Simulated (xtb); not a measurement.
# Run report: C4H6AgO2S4, frequency calculation (part 1 of 2)

- system: C4H6AgO2S4 (Ag(S2COMe)2), multiplicity 2
- method: GFN2-xTB (xtb 6.7.1)

The geometry was optimised with GFN2-xTB.

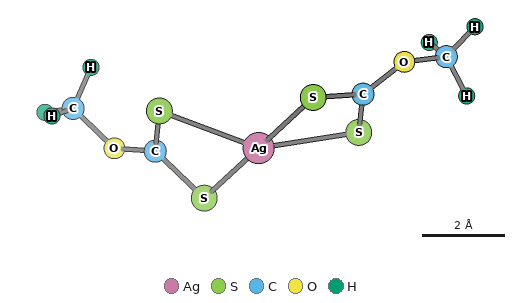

The structure as given in the input (ball-and-stick view, seen at a tilt). Sticks mark near contacts.

Input file (struc.tmol):
```
$coord
      0.025681378034     -0.031747398894     -2.470533449030  ag
      4.716397359102      1.187541691237     -2.411082665149  s
      3.690654018655      3.887620172625     -1.051651485615  c
      5.407375716572      5.363515173219     -0.065838058182  o
      4.626408601048      7.616503350782      1.158250936306  c
      0.577273536551      4.617942628009     -1.044942957873  s
      6.339218565886      8.475667333343      1.899080268943  h
      3.698099539586      8.883772587217     -0.180582228469  h
      3.311064732002      7.184001732639      2.690403083630  h
     -4.663314952262     -1.257877297596     -2.498142347710  s
     -3.668430839430     -3.917269975520     -1.039103704148  c
     -5.406827695996     -5.368579639233     -0.054783160353  o
     -4.652335643477     -7.583489835384      1.252397091834  c
     -0.555371610766     -4.641942149792     -0.936227013923  s
     -6.381983068086     -8.429822577559      1.968395423194  h
     -3.681545538735     -8.882997799506     -0.023980624522  h
     -3.382401893206     -7.102856892847      2.808378685590  h
$end
```

File xcontrol:
```
$hess
   step=0.001
$end
```

Launch command:
```bash
xtb struc.tmol --gfn 2 -I xcontrol --hess -c 0 --uhf 1 -P 1 > run.log
```

What the program printed:
```
* xtb version 6.7.1
   ID    Z sym.   atoms
    1   47 ag     1
    2   16 s      2, 6, 10, 14
    3    6 c      3, 5, 11, 13
    4    8 o      4, 12
    5    1 h      7-9, 15-17

           -------------------------------------------------
          |                Calculation Setup                |
           -------------------------------------------------

          program call               : xtb struc.tmol --gfn 2 -I xcontrol --hess -c 0 --uhf 1 -P 1
          coordinate file            : struc.tmol
          omp threads                :                     1

           -------------------------------------------------
          |                 G F N 2 - x T B                 |
           -------------------------------------------------

      * Hamiltonian:
        H0-scaling (s, p, d)           1.850000    2.230000    2.230000
        zeta-weighting                 0.500000
      * Dispersion:
        s8                             2.700000
        a1                             0.520000
        a2                             5.000000
        s9                             5.000000
      * Repulsion:
        kExp                           1.500000    1.000000
        rExp                           1.000000
      * Coulomb:
        alpha                          2.000000
        third order                    shell-resolved
        anisotropic                    true
        a3                             3.000000
        a5                             4.000000
        cn-shift                       1.200000
        cn-exp                         4.000000
        max-rad                        5.000000

          ...................................................
          :                      SETUP                      :
          :.................................................:
          :  # basis functions                  80          :
          :  # atomic orbitals                  75          :
          :  # shells                           33          :
          :  # electrons                        69          :
          :  max. iterations                   250          :
          :  Hamiltonian                  GFN2-xTB          :
          :  restarted?                      false          :
          :  GBSA solvation                  false          :
          :  PC potential                    false          :
          :  electronic temp.          300.0000000     K    :
          :  accuracy                    1.0000000          :
          :  -> integral cutoff          0.2500000E+02      :
          :  -> integral neglect         0.1000000E-07      :
          :  -> SCF convergence          0.1000000E-05 Eh   :
          :  -> wf. convergence          0.1000000E-03 e    :
          :  Broyden damping             0.4000000          :
          :  net charge                          0          :
          :  unpaired electrons                  1          :
          ...................................................

 iter      E             dE          RMSdq      gap      omega  full diag
   1    -36.5696031 -0.365696E+02  0.693E+00    3.72       0.0  T
   2    -36.7790618 -0.209459E+00  0.524E+00    1.26       1.0  T
   3    -36.8877145 -0.108653E+00  0.271E+00    2.17       1.0  T
   4    -36.8917269 -0.401238E-02  0.120E+00    1.76       1.0  T
   5    -36.8951077 -0.338083E-02  0.420E-01    1.96       1.0  T
   6    -36.8954930 -0.385287E-03  0.239E-01    1.92       1.0  T
   7    -36.8955815 -0.884814E-04  0.958E-02    1.91       1.0  T
   8    -36.8955871 -0.558964E-05  0.374E-02    1.91       1.0  T
   9    -36.8955888 -0.169432E-05  0.206E-02    1.91       1.2  T
  10    -36.8955901 -0.132032E-05  0.108E-02    1.92       2.2  T
  11    -36.8955902 -0.108027E-06  0.479E-03    1.92       5.1  T
  12    -36.8955903 -0.412205E-07  0.192E-03    1.92      12.6  T
  13    -36.8955903 -0.273953E-08  0.109E-03    1.92      22.2  T
  14    -36.8955903 -0.308382E-08  0.305E-04    1.92      79.6  T
  15    -36.8955903 -0.150628E-09  0.982E-05    1.92     246.9  T

   *** convergence criteria satisfied after 15 iterations ***

         #    Occupation            Energy/Eh            Energy/eV
      -------------------------------------------------------------
         1        2.0000           -0.7796681             -21.2158
       ...           ...                  ...                  ...
        29        2.0000           -0.4259363             -11.5903
        30        2.0000           -0.4247899             -11.5591
        31        2.0000           -0.4171184             -11.3504
        32        2.0000           -0.4051090             -11.0236
        33        2.0000           -0.4028117             -10.9611
        34        2.0000           -0.3974815             -10.8160
        35        1.0000           -0.3762362             -10.2379 (HOMO)
        36                         -0.3058549              -8.3227 (LUMO)
        37                         -0.3000705              -8.1653
        38                         -0.2306766              -6.2770
        39                         -0.2166871              -5.8964
        40                         -0.1565978              -4.2612
       ...                                ...                  ...
        75                          1.0891696              29.6378
      -------------------------------------------------------------
                  HL-Gap            0.0703813 Eh            1.9152 eV
             Fermi-level           -0.3639512 Eh           -9.9036 eV

 SCC (total)                   0 d,  0 h,  0 min,  0.026 sec
 SCC setup                      ...        0 min,  0.000 sec (  0.377%)
 Dispersion                     ...        0 min,  0.000 sec (  0.338%)
 classical contributions        ...        0 min,  0.000 sec (  0.088%)
 integral evaluation            ...        0 min,  0.003 sec ( 12.738%)
 iterations                     ...        0 min,  0.015 sec ( 56.824%)
 molecular gradient             ...        0 min,  0.008 sec ( 28.624%)
 printout                       ...        0 min,  0.000 sec (  0.977%)

         :::::::::::::::::::::::::::::::::::::::::::::::::::::
         ::                     SUMMARY                     ::
         :::::::::::::::::::::::::::::::::::::::::::::::::::::
         :: total energy             -36.672650004718 Eh    ::
         :: gradient norm              0.000551261550 Eh/a0 ::
         :: HOMO-LUMO gap              1.915172967445 eV    ::
         ::.................................................::
         :: SCC energy               -36.895642930039 Eh    ::
         :: -> isotropic ES            0.047480309332 Eh    ::
         :: -> anisotropic ES         -0.000216069422 Eh    ::
         :: -> anisotropic XC          0.005645076795 Eh    ::
         :: -> dispersion             -0.020030594404 Eh    ::
         :: repulsion energy           0.222992925321 Eh    ::
         :: add. restraining           0.000000000000 Eh    ::
         :: total charge               0.000000000000 e     ::
         :::::::::::::::::::::::::::::::::::::::::::::::::::::

           -------------------------------------------------
          |                Numerical Hessian                |
           -------------------------------------------------
step length          :   0.00100
SCC accuracy         :   0.30000
Hessian scale factor :   1.00000
frozen atoms in %    :   0.00000    0
RMS gradient         :   0.00055
estimated CPU  time      0.03 min

writing file <hessian>.

 projected vibrational frequencies (cm⁻¹)
eigval :       -0.00    -0.00    -0.00     0.00     0.00     0.00
eigval :       10.60    25.72    33.03    45.66    70.22   107.30
eigval :      113.44   135.88   137.50   144.91   159.70   165.27
eigval :      167.59   236.93   244.58   318.18   322.74   447.73
eigval :      448.62   488.77   489.07   629.54   632.62   979.18
eigval :      990.34  1009.65  1012.76  1107.74  1107.81  1141.18
eigval :     1142.47  1262.96  1277.77  1392.54  1392.78  1435.08
eigval :     1435.11  1447.73  1448.16  2970.90  2971.11  2983.29
eigval :     2983.54  3047.27  3047.39
           -------------------------------------------------
          |                Property Printout                |
           -------------------------------------------------

    * Orbital Energies and Occupations

         #    Occupation            Energy/Eh            Energy/eV
      -------------------------------------------------------------
         1        2.0000           -0.7796677             -21.2158
       ...           ...                  ...                  ...
        23        2.0000           -0.4619661             -12.5707
        24        2.0000           -0.4471283             -12.1670
        25        2.0000           -0.4449826             -12.1086
        26        2.0000           -0.4360645             -11.8659
        27        2.0000           -0.4314789             -11.7411
        28        2.0000           -0.4277693             -11.6402
        29        2.0000           -0.4259374             -11.5903
        30        2.0000           -0.4247912             -11.5592
        31        2.0000           -0.4171187             -11.3504
        32        2.0000           -0.4051092             -11.0236
        33        2.0000           -0.4028119             -10.9611
        34        2.0000           -0.3974816             -10.8160
        35        1.0000           -0.3762365             -10.2379 (HOMO)
        36                         -0.3058548              -8.3227 (LUMO)
        37                         -0.3000704              -8.1653
        38                         -0.2306767              -6.2770
        39                         -0.2166871              -5.8964
        40                         -0.1565978              -4.2612
        41                         -0.1552735              -4.2252
        42                         -0.1431814              -3.8962
        43                         -0.0769721              -2.0945
        44                         -0.0541921              -1.4746
        45                         -0.0500654              -1.3623
        46                         -0.0339064              -0.9226
       ...                                ...                  ...
        75                          1.0891689              29.6378
      -------------------------------------------------------------
                  HL-Gap            0.0703818 Eh            1.9152 eV
             Fermi-level           -0.3639514 Eh           -9.9036 eV

     #   Z          covCN         q      C6AA      α(0)
     1  47 ag       3.195     0.353   246.626    32.477
     2  16 s        1.994    -0.236   151.177    20.694
     3   6 c        2.878     0.251    22.793     7.827
     4   8 o        1.754    -0.185    17.096     5.583
     5   6 c        3.661     0.023    20.465     6.490
     6  16 s        1.964    -0.273   152.829    20.807
     7   1 h        0.925     0.090     1.880     2.144
     8   1 h        0.924     0.078     1.997     2.210
     9   1 h        0.924     0.077     2.015     2.220
    10  16 s        1.994    -0.237   151.184    20.695
    11   6 c        2.878     0.251    22.794     7.827
    12   8 o        1.754    -0.185    17.096     5.583
    13   6 c        3.662     0.023    20.465     6.490
    14  16 s        1.964    -0.273   152.821    20.806
    15   1 h        0.925     0.090     1.880     2.144
    16   1 h        0.924     0.078     1.996     2.210
    17   1 h        0.924     0.076     2.016     2.220

 Mol. C6AA /au·bohr⁶  :       9962.588594
 Mol. C8AA /au·bohr⁸  :     430973.546728
 Mol. α(0) /au        :        168.427163

Wiberg/Mayer (AO) data.
largest (>0.10) Wiberg bond orders for each atom

 ---------------------------------------------------------------------------
     #   Z sym  total        # sym  WBO       # sym  WBO       # sym  WBO
```

Time and hardware: the xtb run behind this (17 atoms in its input) took 2 s (wall time) on one thread of Intel Xeon Platinum 8488C (Sapphire Rapids). The host was shared, so the time is rough.
